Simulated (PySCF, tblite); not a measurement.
**C3H9F2GaS: geometry, infrared bands and NMR shifts**

What infrared bands and NMR shifts should C3H9F2GaS (`[CH3][GaH2-][S+](CF)CF`) show?

Programs: tblite 0.8.0 and PySCF 2.14.0, with density-fitted response routines of our own. Each step states its level of theory. These are calculated values for one molecule in the gas phase, unless marked as measured. Atoms count from 0, in the outputs and in this text.

### Step 1. The starting structure

16 atoms, charge 0, multiplicity 1; geometry from: force field or distance geometry start.

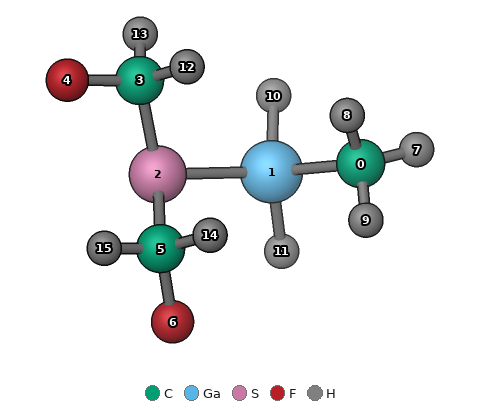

As it starts; carbon teal, gallium blue, sulfur pink, fluorine red, hydrogen grey, atoms numbered.

### Step 2. Optimising the geometry with GFN2-xTB

The job: settings as JSON, then the geometry in Å.

```
{"job": {"kind": "relax", "xc": "GFN2-xTB", "basis": "xTB"}, "charge": 0, "multiplicity": 1}
C      2.092600    -0.423100     0.662100
Ga     1.203700     1.029300    -0.411100
S     -0.947700     0.545600    -0.620600
C     -1.754000     0.713200     0.949500
F     -3.108000     0.464300     0.827700
C     -1.146200    -1.113100    -1.233200
F     -0.544500    -1.216800    -2.476100
H      3.112600    -0.095900     0.955300
H      1.490400    -0.621500     1.576900
H      2.137500    -1.344800     0.055400
H      1.369600     2.429000     0.363700
H      1.888400     1.105900    -1.854800
H     -1.322900    -0.026800     1.677300
H     -1.595000     1.731600     1.346400
H     -0.661700    -1.812100    -0.524100
H     -2.222400    -1.355900    -1.305800
```

Command:

```
> OMP_NUM_THREADS=1 python probes_run.py task.json out
```

This one command runs all jobs of the session in turn.

What it wrote:

```text
step      E/eV     max force
  0    -675.98095    3.146
  1    -676.32200    2.222
  2    -676.58951    0.846
  3    -676.65405    0.715
  4    -676.69827    0.420
  5    -676.71881    0.384
  6    -676.74412    0.451
  7    -676.76837    0.432
  8    -676.78860    0.304
  9    -676.80082    0.261
 10    -676.81060    0.265
 11    -676.82089    0.296
 12    -676.83045    0.316
 13    -676.83961    0.231
 14    -676.84777    0.240
 15    -676.85422    0.187
 16    -676.85919    0.187
 17    -676.86334    0.158
 18    -676.86737    0.161
 19    -676.87166    0.170
 20    -676.87646    0.188
 21    -676.88269    0.271
 22    -676.89131    0.297
 23    -676.90195    0.330
 24    -676.91230    0.265
 25    -676.91968    0.174
 26    -676.92446    0.158
 27    -676.92920    0.189
 28    -676.93688    0.270
 29    -676.94999    0.330
 30    -676.96807    0.467
 31    -676.98988    0.510
 32    -677.01115    0.550
 33    -677.02555    0.424
 34    -677.05172    0.283
 35    -677.06938    0.339
 36    -677.07900    0.242
 37    -677.08558    0.168
 38    -677.09025    0.170
 39    -677.09583    0.153
 40    -677.10221    0.291
 41    -677.10910    0.287
 42    -677.11705    0.297
 43    -677.12322    0.209
 44    -677.12722    0.161
 45    -677.12950    0.144
 46    -677.13160    0.112
 47    -677.13345    0.106
 48    -677.13506    0.113
 49    -677.13652    0.112
 50    -677.13821    0.116
 51    -677.14025    0.105
 52    -677.14227    0.113
 53    -677.14376    0.100
 54    -677.14484    0.081
 55    -677.14592    0.082
 56    -677.14741    0.092
 57    -677.14953    0.162
 58    -677.15222    0.190
 59    -677.15460    0.142
 60    -677.15627    0.098
 61    -677.15736    0.078
 62    -677.15849    0.094
 63    -677.16000    0.106
 64    -677.16226    0.113
 65    -677.16455    0.131
 66    -677.16655    0.119
 67    -677.16835    0.125
 68    -677.17055    0.140
 69    -677.17268    0.153
 70    -677.17483    0.125
 71    -677.17575    0.061
 72    -677.17649    0.055
 73    -677.17726    0.061
 74    -677.17833    0.087
 75    -677.17965    0.097
 76    -677.18120    0.096
 77    -677.18284    0.111
 78    -677.18469    0.131
 79    -677.18683    0.148
 80    -677.18945    0.129
 81    -677.19186    0.109
 82    -677.19361    0.094
 83    -677.19429    0.081
 84    -677.19506    0.077
 85    -677.19609    0.090
 86    -677.19748    0.105
 87    -677.19873    0.084
 88    -677.19983    0.077
 89    -677.20090    0.093
 90    -677.20211    0.112
 91    -677.20323    0.079
 92    -677.20442    0.068
 93    -677.20529    0.085
 94    -677.20669    0.101
 95    -677.20965    0.132
 96    -677.21314    0.159
 97    -677.21485    0.151
 98    -677.21613    0.090
 99    -677.21690    0.075
100    -677.21745    0.065
101    -677.21802    0.063
102    -677.21851    0.049
103    -677.21880    0.038
104    -677.21905    0.042
105    -677.21931    0.040
106    -677.21959    0.037
107    -677.21985    0.036
108    -677.22010    0.039
109    -677.22042    0.047
110    -677.22090    0.056
111    -677.22160    0.069
112    -677.22253    0.100
113    -677.22352    0.096
114    -677.22412    0.105
115    -677.22482    0.052
116    -677.22515    0.034
117    -677.22548    0.035
118    -677.22567    0.034
119    -677.22598    0.034
120    -677.22622    0.040
121    -677.22648    0.040
122    -677.22676    0.045
123    -677.22711    0.045
124    -677.22755    0.062
125    -677.22800    0.049
126    -677.22857    0.055
127    -677.22914    0.048
128    -677.22974    0.054
129    -677.23038    0.064
130    -677.23097    0.051
131    -677.23122    0.032
132    -677.23133    0.022
133    -677.23142    0.023
134    -677.23153    0.023
135    -677.23163    0.024
136    -677.23172    0.031
137    -677.23179    0.025
138    -677.23182    0.012
139    -677.23185    0.010
140    -677.23186    0.010
```

Step by step: (not every step is listed)

| step | energy from step 0 (eV) | largest force (eV/Å) |
| --- | --- | --- |
| 0 | 0.0000 | 3.1458 |
| 1 | -0.3410 | 2.2215 |
| 2 | -0.6086 | 0.8455 |
| 3 | -0.6731 | 0.7154 |
| 4 | -0.7173 | 0.4199 |
| 5 | -0.7379 | 0.3837 |
| 6 | -0.7632 | 0.4510 |
| 7 | -0.7874 | 0.4325 |
| 8 | -0.8076 | 0.3037 |
| 20 | -0.8955 | 0.1884 |
| 32 | -1.0302 | 0.5504 |
| 44 | -1.1463 | 0.1612 |
| 56 | -1.1665 | 0.0916 |
| 68 | -1.1896 | 0.1397 |
| 80 | -1.2085 | 0.1291 |
| 92 | -1.2235 | 0.0675 |
| 104 | -1.2381 | 0.0415 |
| 116 | -1.2442 | 0.0336 |
| 128 | -1.2488 | 0.0539 |
| 135 | -1.2507 | 0.0240 |
| 136 | -1.2508 | 0.0310 |
| 137 | -1.2508 | 0.0250 |
| 138 | -1.2509 | 0.0124 |
| 139 | -1.2509 | 0.0105 |
| 140 | -1.2509 | 0.0096 |

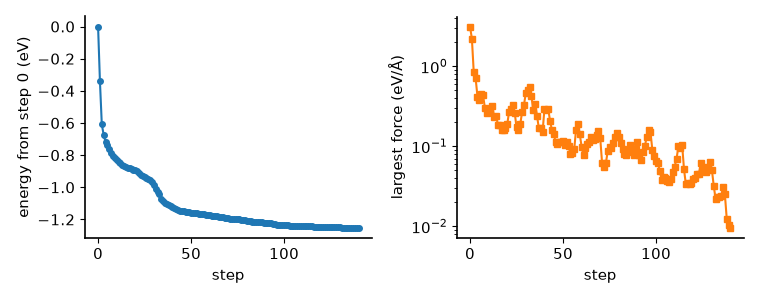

Energy and force, step by step.

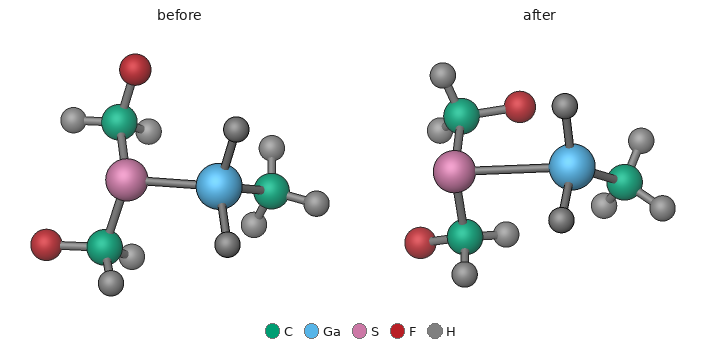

The geometry before (left) and after (right).

Close pairs (by a distance rule), those that changed most:

| bond | before (Å) | after (Å) | change (Å) |
| --- | --- | --- | --- |
| Ga1–S2 | 2.215 | 2.707 | +0.492 |
| S2–C3 | 1.773 | 1.818 | +0.045 |
| Ga1–H11 | 1.600 | 1.558 | -0.042 |
| Ga1–H10 | 1.608 | 1.580 | -0.029 |
| S2–C5 | 1.779 | 1.808 | +0.029 |
| C3–H12 | 1.124 | 1.096 | -0.028 |
| C3–F4 | 1.382 | 1.356 | -0.026 |
| C0–H8 | 1.113 | 1.095 | -0.018 |

The end geometry stands in the next job.

### Step 3. Harmonic vibrations with GFN2-xTB

The job: settings as JSON, then the geometry in Å.

```
{"job": {"kind": "ir", "xc": "GFN2-xTB", "basis": "xTB"}, "charge": 0, "multiplicity": 1}
C      2.133012    -0.452799     0.721243
Ga     1.269515     0.858304    -0.547251
S     -1.425397     0.848545    -0.805481
C     -1.541430     0.671940     1.000221
F     -2.699259     0.052082     1.337457
C     -1.321087    -0.895831    -1.269106
F     -0.035950    -1.341988    -1.079173
H      2.955854     0.031971     1.255007
H      1.471937    -0.878277     1.483965
H      2.556361    -1.293880     0.162498
H      1.039399     2.322329    -0.000543
H      1.393234     0.803106    -2.099290
H     -0.708888     0.075842     1.390021
H     -1.545509     1.681052     1.420262
H     -1.991898    -1.495973    -0.649303
H     -1.557493    -0.977477    -2.331937
```

What it wrote:

```text
mode    cm-1     km/mol
  1      36.2      0.97
  2      52.8      2.88
  3      61.7      5.44
  4      80.6      1.75
  5      90.0      5.54
  6     111.4      6.46
  7     147.8     16.90
  8     156.5      3.98
  9     212.6      7.10
 10     351.6     67.83
 11     374.1     23.90
 12     381.2     23.28
 13     481.7     21.54
 14     516.3     40.96
 15     554.1    137.46
 16     647.3    294.23
 17     679.1    182.94
 18     694.1     14.68
 19     710.5      7.96
 20     750.3    348.60
 21     837.3      1.32
 22     922.7      8.38
 23     973.2    133.30
 24    1044.0    119.03
 25    1153.0      5.52
 26    1171.8     11.83
 27    1221.7      9.37
 28    1231.6      9.55
 29    1307.7      1.70
 30    1379.1      5.66
 31    1385.6      4.81
 32    1454.7      0.86
 33    1462.6      2.09
 34    1583.0    337.52
 35    1675.0    447.68
 36    2911.4      1.98
 37    2914.4     51.51
 38    2930.4     24.96
 39    2941.9     25.65
 40    2960.4      1.37
 41    2969.9      5.08
 42    2985.3      1.08
```

The strongest bands and the atoms that carry them (share of the mass-weighted mode):

| cm⁻¹ | km/mol | atoms |
| --- | --- | --- |
| 554 | 137.5 | H10 44 %, H11 18 %, H7 15 %, H8 13 % |
| 647 | 294.2 | H8 36 %, H11 14 %, C0 13 %, H9 12 % |
| 679 | 182.9 | H9 26 %, H7 20 %, H11 17 %, C0 15 % |
| 750 | 348.6 | H10 52 %, H11 40 % |
| 973 | 133.3 | C5 56 %, F6 40 % |
| 1044 | 119.0 | C3 55 %, F4 40 % |
| 1583 | 337.5 | H10 95 % |
| 1675 | 447.7 | H11 95 % |

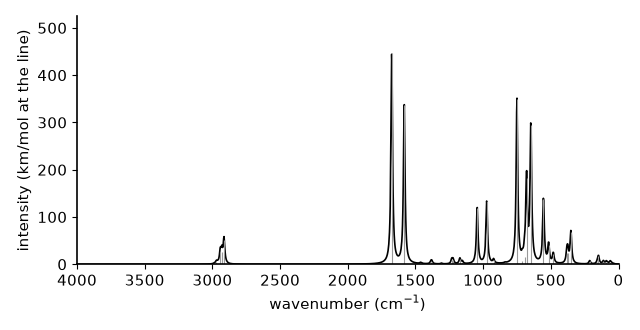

The infrared spectrum from these modes, unscaled. Lines are broadened to a width of 14 cm⁻¹ (Lorentzian).

### Step 4. NMR shieldings: PBE0/pcSseg-1

Settings changed since step 3:

```diff
@@ -1,2 +1,2 @@
-{"job": {"kind": "ir", "xc": "GFN2-xTB", "basis": "xTB"}, "charge": 0, "multiplicity": 1}
+{"job": {"kind": "nmr", "xc": "PBE0", "basis": "pcSseg-1"}, "charge": 0, "multiplicity": 1}
 C      2.133012    -0.452799     0.721243
```

Method: GIAO PBE0/pcSseg-1 NMR shielding, non-relativistic, gas phase.

What it wrote:

```text
coarse grid: 62120 points
cycle   1  E = -2641.2968364364  dE = -3.257e-02  |g| = 1.140e+00  |ddm| = 3.498e+00
cycle   2  E = -2641.1761158129  dE =  1.207e-01  |g| = 1.440e+00  |ddm| = 1.318e+00
cycle   3  E = -2641.4383486564  dE = -2.622e-01  |g| = 1.275e-01  |ddm| = 8.361e-01
cycle   4  E = -2641.4406094396  dE = -2.261e-03  |g| = 6.076e-02  |ddm| = 1.041e-01
cycle   5  E = -2641.4410459560  dE = -4.365e-04  |g| = 7.005e-03  |ddm| = 3.694e-02
cycle   6  E = -2641.4410563153  dE = -1.036e-05  |g| = 1.733e-03  |ddm| = 1.005e-02
cycle   7  E = -2641.4410570882  dE = -7.728e-07  |g| = 6.167e-04  |ddm| = 2.775e-03
final grid: 130216 points
cycle   8  E = -2641.4410755532  dE = -5.788e-08  |g| = 8.168e-04  |ddm| = 1.803e-03
cycle   9  E = -2641.4410754370  dE =  1.162e-07  |g| = 1.205e-03  |ddm| = 1.192e-03
cycle  10  E = -2641.4410756606  dE = -2.236e-07  |g| = 4.632e-05  |ddm| = 6.672e-04
cycle  11  E = -2641.4410756610  dE = -4.297e-10  |g| = 9.624e-06  |ddm| = 4.690e-05
converged SCF energy = -2641.4410756610

GIAO shielding tensors (ppm)
atom      isotropic    diamagn.    paramagn.     s11        s22        s33       span
  0 C      188.579     252.365     -63.786    173.993    190.443    201.301     27.309
  1 Ga    1402.413    2636.414   -1234.001   1230.551   1434.178   1542.510    311.960
  2 S      409.537    1057.815    -648.278    249.437    400.806    578.368    328.931
  3 C       96.171     248.448    -152.277     52.789     86.983    148.741     95.952
  4 F      396.742     471.182     -74.440    313.160    407.172    469.893    156.733
  5 C      100.934     244.309    -143.375     58.730     88.993    155.079     96.349
  6 F      367.476     477.705    -110.229    256.320    365.035    481.072    224.752
  7 H       31.806      29.113       2.693     26.921     27.985     40.514     13.593
  8 H       31.724      31.811      -0.087     26.925     30.713     37.533     10.607
  9 H       31.261      30.288       0.973     26.361     28.806     38.616     12.255
 10 H       26.699      29.070      -2.371     19.702     24.067     36.329     16.627
 11 H       26.588      28.885      -2.297     19.936     23.190     36.637     16.700
 12 H       25.616      30.655      -5.039     18.195     27.519     31.133     12.938
 13 H       25.860      29.303      -3.443     20.781     27.085     29.715      8.934
 14 H       25.888      28.346      -2.457     20.530     26.192     30.943     10.413
 15 H       26.164      27.984      -1.821     20.333     25.553     32.604     12.271
```

It took 42 s on 1 thread of Arm Neoverse V1, shared host; peak memory 0.83 GiB.

The references, computed at this level on geometries of the same kind, shield at (ppm): 1H TMS 31.72, 13C TMS 186.9, 19F CFCl3 170.9, 33S CS2 504. Their shielding less the atom's gives the shift. The references are single molecules in the gas phase, so shifts against H2O, NH3, PH3, H3PO4 or CFCl3 are not on the usual liquid scales and can be off by tens of ppm. Atoms listed in one row are averaged.

| atoms | environment | σ (ppm) | δ (ppm) |
| --- | --- | --- | --- |
| C3, C5 | sp3 CH2 bonded to F and S | 98.6 | 88.4 |
| C0 | methyl carbon bonded to Ga | 188.6 | -1.7 |
| H13, H14 | hydrogen on an sp3 CH2 bonded to F and S | 25.87 | 5.84 |
| H12, H15 | hydrogen on an sp3 CH2 bonded to F and S | 25.89 | 5.83 |
| H10, H11 | hydrogen on a Ga bonded to C, S | 26.64 | 5.07 |
| H7, H8, H9 | hydrogen on a methyl carbon bonded to Ga | 31.60 | 0.12 |
| Ga1 | Ga bonded to C, S, 2 H | 1402 | – |
| S2 | sulfur bonded to 2 C, Ga | 410 | 94 |
| F4, F6 | fluorine on an sp3 carbon | 382.1 | -211.2 |

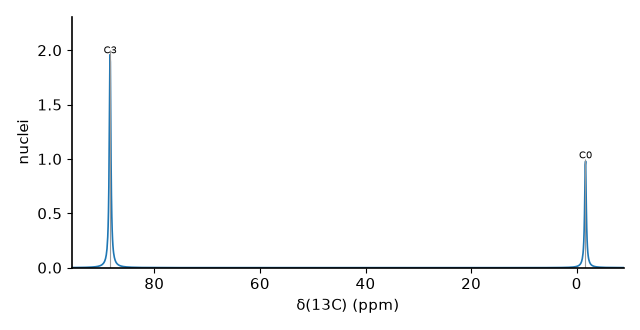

13C lines at the computed shifts, without couplings. Lines are broadened to a width of 0.36 ppm (Lorentzian).

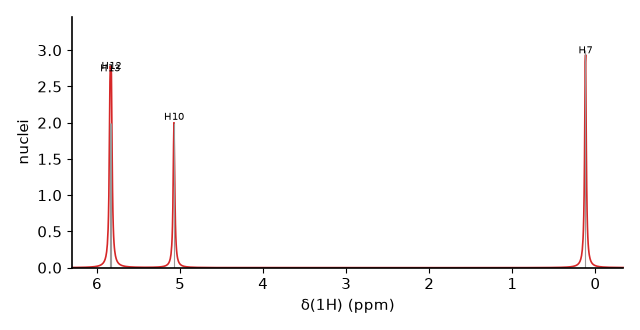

1H lines at the computed shifts, without couplings. Lines are broadened to a width of 0.02 ppm (Lorentzian).

The run also stored atomic charges by several schemes (e):

| atoms | Mulliken | IAO | Hirshfeld | ESP fit |
| --- | --- | --- | --- | --- |
| C0 | -0.68 | -0.71 | -0.26 | -0.82 |
| Ga1 | 0.39 | 0.36 | 0.27 | 0.73 |
| S2 | -0.07 | 0.25 | 0.12 | -0.09 |
| C3, C5 | 0.07 | -0.05 | 0.03 | -0.01 |
| F4, F6 | -0.30 | -0.29 | -0.08 | -0.18 |

ESP fit charges:

C0 -0.82; Ga1 0.73; S2 -0.09; C3 0.03; F4 -0.19; C5 -0.05; F6 -0.16; H7 0.18; H8 0.17; H9 0.18; H10 -0.32; H11 -0.27; H12 0.13; H13 0.16; H14 0.16; H15 0.17

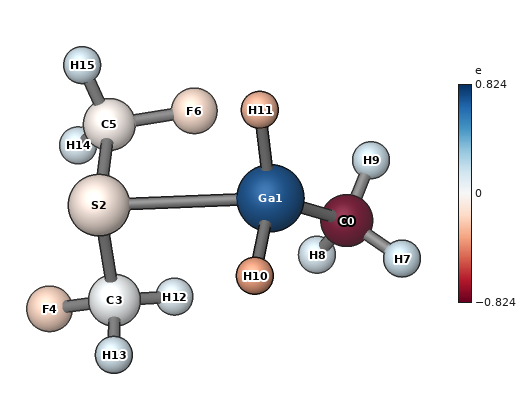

ESP fit charges, as colours on the atoms.

Mayer bond orders: C0–Ga1 0.88, Ga1–S2 0.20, S2–C3 0.97, C3–F4 0.89, S2–C5 0.99, C5–F6 0.87.

Orbitals, density, ELF and potential are computed afterwards from the orbital file.

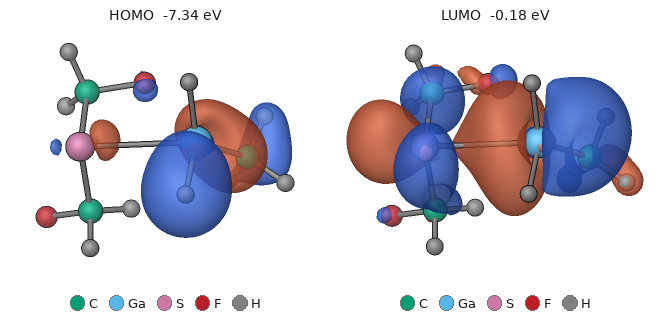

PBE0/pcSseg-1 orbitals near the gap, drawn at the value that encloses 70 % of each; the two colours are the two signs.

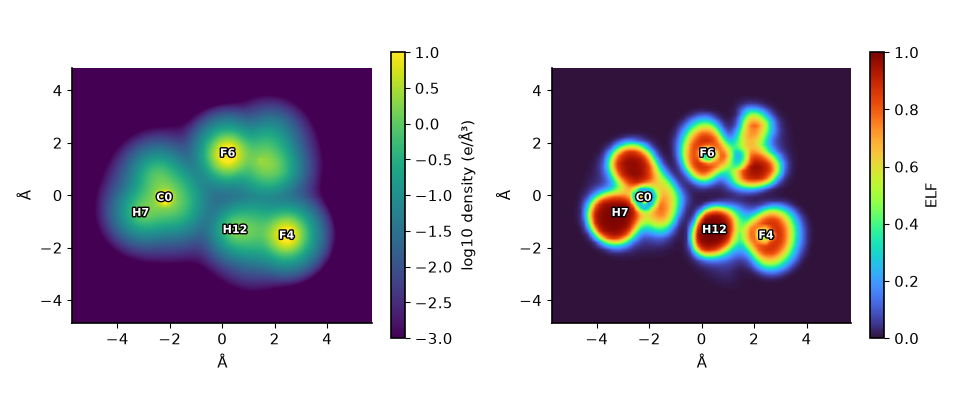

Density (left) and ELF (right) in a plane through or near 5 of the atoms.

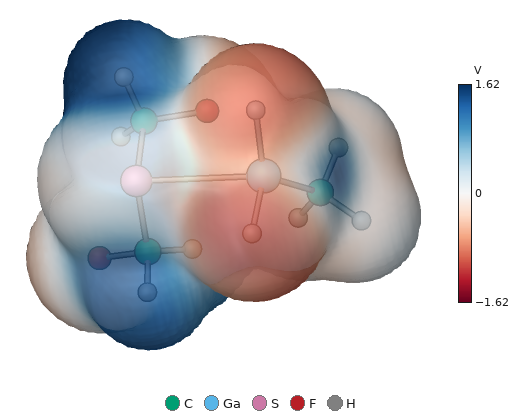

Electrostatic potential on the surface of density 0.002 e/bohr³; red is low, blue high. It runs from -0.94 to 1.62 V.

### Step 5. Outcome

| quantity | value |
| --- | --- |
| strongest single infrared mode (GFN2-xTB) | 1675 cm⁻¹, 448 km/mol |
| zero-point energy (GFN2-xTB) | 66.5 kcal/mol |
| 13C shifts against TMS (PBE0/pcSseg-1, means over atoms taken as alike) | 88.4, -1.7 ppm |
| 1H shifts against TMS (PBE0/pcSseg-1, means over atoms taken as alike) | 5.84, 5.83, 5.07, 0.12 ppm |
| 33S shifts against CS2 (PBE0/pcSseg-1) | 94 ppm |
| 19F shifts against CFCl3 (PBE0/pcSseg-1, means over atoms taken as alike) | -211.2 ppm |
| shieldings of Ga (PBE0/pcSseg-1) | Ga1 1402.4 ppm |
| surface potential, least and greatest | -0.94 V and 1.62 V |

In words: Relaxing lowered the energy by 1.251 eV in 140 steps; the close pair that moved most is Ga1–S2, from 2.215 to 2.707 Å. No mode is imaginary among the 42: a minimum at this level. The strongest single mode, at 1675 cm⁻¹, moves mainly H11. GFN2-xTB is a fitted tight-binding method: band positions and strengths are rough. Its intensities can rank the bands wrongly. At PBE0/pcSseg-1: Shielding is most anisotropic at S2 (span 329 ppm, paramagnetic term -648 ppm). Spin-orbit coupling is left out, which matters for shieldings and couplings at and beside the heavy atoms.
